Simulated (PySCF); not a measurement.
## Run report: C5H18F2S3Si4, NMR shielding calculation

System: C5H18F2S3Si4.
Method: GIAO HSE06/6-31G* NMR shielding, non-relativistic, gas phase (PySCF 2.14.0).

The geometry comes from this level: GFN2-xTB. Figures and captions count atoms from 1; the log counts them from 0 in places.

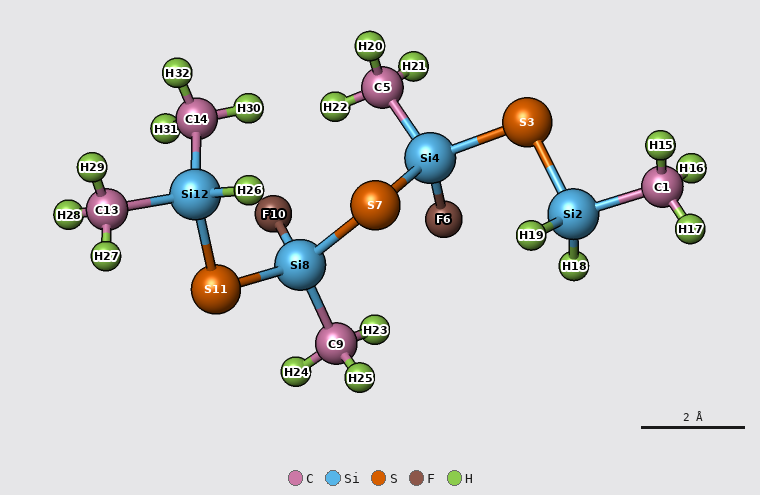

Fig. 1: The input geometry (ball-and-stick view, seen at a tilt; atoms are numbered from 1 in the order of the input). Bond lengths as drawn: C–H 1.09 Å, C–Si 1.88 to 1.90 Å, F–Si 1.62 to 1.63 Å, H–Si 1.46 Å and S–Si 2.12 to 2.20 Å.

Input
```
{"job": {"xc": "HSE06", "basis": "6-31G*", "kind": "nmr", "pop": false}, "charge": 0, "multiplicity": 1}
C     -5.986421     0.477239     0.442468
Si    -4.241242     0.170218    -0.209273
S     -3.265199    -0.947651     1.376115
Si    -1.359210    -1.374548     0.536480
C     -0.356542    -2.461919     1.701236
F     -1.604426    -2.200191    -0.840953
S     -0.383094     0.441971    -0.068032
Si     1.104306    -0.318896    -1.438816
C      0.402099    -0.864820    -3.097159
F      1.702387    -1.636859    -0.697887
S      2.681164     1.072113    -1.689277
Si     3.079400     1.814956     0.339120
C      4.758881     2.673634     0.168838
C      3.136953     0.358914     1.554379
H     -5.964075     1.036081     1.373634
H     -6.506425    -0.456945     0.634356
H     -6.568651     1.044447    -0.276267
H     -4.227052    -0.669976    -1.404741
H     -3.478573     1.398127    -0.406066
H     -0.124179    -1.939069     2.623567
H     -0.918299    -3.354495     1.957853
H      0.575755    -2.767463     1.237276
H     -0.310270    -1.673002    -2.965022
H      1.199587    -1.214648    -3.744811
H     -0.101714    -0.046081    -3.600502
H      1.988133     2.743901     0.632055
H      4.733227     3.430279    -0.608889
H      5.540625     1.965408    -0.091220
H      5.040661     3.157110     1.098496
H      2.145350    -0.058266     1.705017
H      3.777389    -0.439624     1.187581
H      3.514237     0.671660     2.523047
```

The first line tells a small driver script what to run in PySCF; the rest is the geometry in Å.

Command:
```bash
OMP_NUM_THREADS=1 python <driver script> task.json out
```

The program's output
```
coarse grid: 30136 points
cycle   1  E = -2752.5656627546  dE =  1.002e+00  |g| = 1.013e+00  |ddm| = 5.068e+00
cycle   2  E = -2752.3924296437  dE =  1.732e-01  |g| = 1.401e+00  |ddm| = 2.282e+00
cycle   3  E = -2752.7870034055  dE = -3.946e-01  |g| = 1.781e-01  |ddm| = 1.420e+00
cycle   4  E = -2752.7940351182  dE = -7.032e-03  |g| = 3.282e-02  |ddm| = 2.209e-01
cycle   5  E = -2752.7942731104  dE = -2.380e-04  |g| = 1.166e-02  |ddm| = 4.898e-02
cycle   6  E = -2752.7943162825  dE = -4.317e-05  |g| = 1.935e-03  |ddm| = 2.057e-02
cycle   7  E = -2752.7943168524  dE = -5.699e-07  |g| = 5.896e-04  |ddm| = 3.805e-03
final grid: 258888 points
cycle   8  E = -2752.6449124496  dE = -3.935e-05  |g| = 1.322e-02  |ddm| = 3.763e-02
cycle   9  E = -2752.6448767670  dE =  3.568e-05  |g| = 1.893e-02  |ddm| = 2.863e-02
cycle  10  E = -2752.6449503353  dE = -7.357e-05  |g| = 1.304e-03  |ddm| = 1.708e-02
cycle  11  E = -2752.6449507142  dE = -3.789e-07  |g| = 1.920e-04  |ddm| = 1.393e-03
cycle  12  E = -2752.6449507226  dE = -8.406e-09  |g| = 5.850e-05  |ddm| = 3.042e-04
cycle  13  E = -2752.6449507236  dE = -9.886e-10  |g| = 1.730e-05  |ddm| = 1.049e-04
```

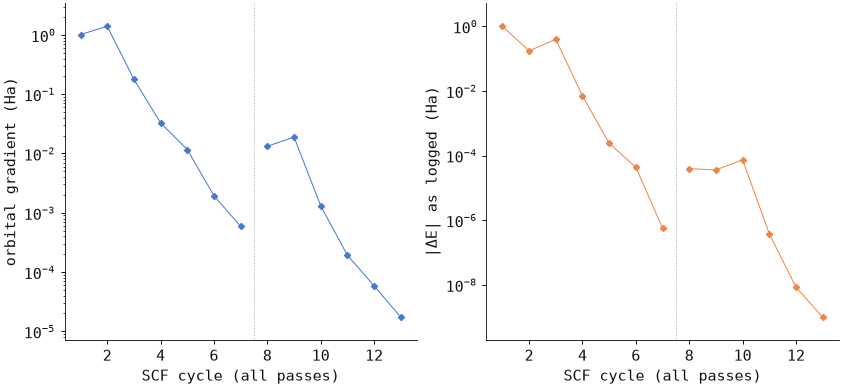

Fig. 2: Convergence of the self-consistent field: orbital gradient and size of the energy change against the SCF cycle. The dotted line marks the change from a coarse to the final integration grid. The first 7 cycles use a coarse grid, the final grid takes over at cycle 8, and the field converges after 13 cycles in all.

```
converged SCF energy = -2752.6449507236

GIAO shielding tensors (ppm)
atom      isotropic    diamagn.    paramagn.     s11        s22        s33       span
  0 C      198.922     248.923     -50.001    193.570    197.083    206.112     12.542
  1 Si     422.625     883.207    -460.582    394.366    424.024    449.484     55.118
  2 S      733.565    1062.148    -328.583    623.574    702.627    874.494    250.920
  3 Si     362.966     882.923    -519.957    343.489    363.214    382.195     38.707
  4 C      187.167     255.925     -68.758    178.609    179.693    203.200     24.591
  5 F      308.622     472.713    -164.091    268.823    305.402    351.641     82.818
  6 S      667.631    1068.457    -400.826    597.983    633.488    771.423    173.440
  7 Si     361.156     883.561    -522.405    332.521    355.503    395.445     62.924
  8 C      186.931     255.064     -68.133    177.901    179.180    203.713     25.812
  9 F      305.726     475.118    -169.391    270.063    309.330    337.786     67.722
 10 S      703.098    1062.668    -359.569    617.431    687.654    804.210    186.780
 11 Si     400.188     882.814    -482.626    369.708    410.846    420.011     50.303
 12 C      195.548     249.522     -53.975    188.679    194.136    203.829     15.150
 13 C      192.522     255.947     -63.425    185.055    193.068    199.442     14.387
 14 H       31.913      29.274       2.639     26.800     30.574     38.365     11.566
 15 H       31.894      27.421       4.473     26.767     30.319     38.595     11.828
 16 H       32.210      27.085       5.125     27.083     28.907     40.639     13.556
 17 H       27.155      32.206      -5.050     22.288     27.793     31.385      9.097
 18 H       26.987      34.287      -7.300     21.408     28.908     30.646      9.238
 19 H       31.950      33.386      -1.436     28.771     29.775     37.303      8.531
 20 H       31.799      30.072       1.727     26.723     29.582     39.093     12.370
 21 H       31.429      33.816      -2.387     25.908     31.583     36.795     10.887
 22 H       31.509      33.076      -1.567     25.647     31.773     37.106     11.458
 23 H       31.881      29.962       1.919     26.868     29.690     39.084     12.216
 24 H       31.936      32.586      -0.651     28.553     29.516     37.738      9.185
 25 H       26.820      34.373      -7.553     22.544     26.995     30.920      8.376
 26 H       31.974      28.771       3.203     26.594     30.258     39.071     12.477
 27 H       31.954      28.552       3.402     27.304     30.618     37.939     10.635
 28 H       32.282      27.965       4.317     27.234     29.321     40.292     13.058
 29 H       31.409      36.900      -5.491     24.797     30.210     39.222     14.425
 30 H       31.945      32.892      -0.946     28.680     30.490     36.667      7.986
 31 H       32.244      31.779       0.465     26.895     29.528     40.309     13.414
```

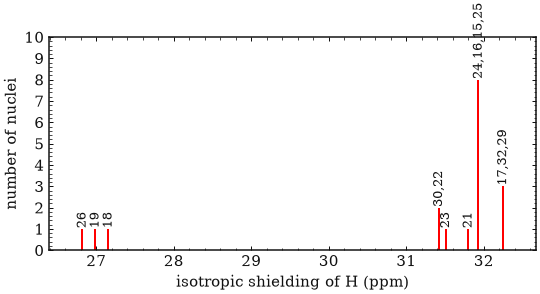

Fig. 3: Isotropic shieldings of the hydrogen nuclei in this fixed geometry, labelled by atom number; shielding grows to the right, so chemical shift grows to the left. The least shielded is H26 (26.8 ppm), the most shielded H29 (32.3 ppm).

Summary

| quantity | value |
| --- | --- |
| outcome | converged |
| total energy | −2752.644951 hartree |
| HOMO | −6.85 eV |
| LUMO | −0.29 eV |
| dipole moment | 1.09 D |
| isotropic shielding, C | 186.9 to 198.9 ppm |
| isotropic shielding, Si | 361.2 to 422.6 ppm |
| isotropic shielding, S | 667.6 to 733.6 ppm |
| isotropic shielding, F | 305.7 to 308.6 ppm |
| isotropic shielding, H | 26.8 to 32.3 ppm |
| hardware | 1 CPU thread, shared host |
| wall time | 3.5 min |
| peak memory | 1.8 GiB |

Hardware: one thread of Intel Xeon Platinum 8488C. The machine was shared with other jobs.
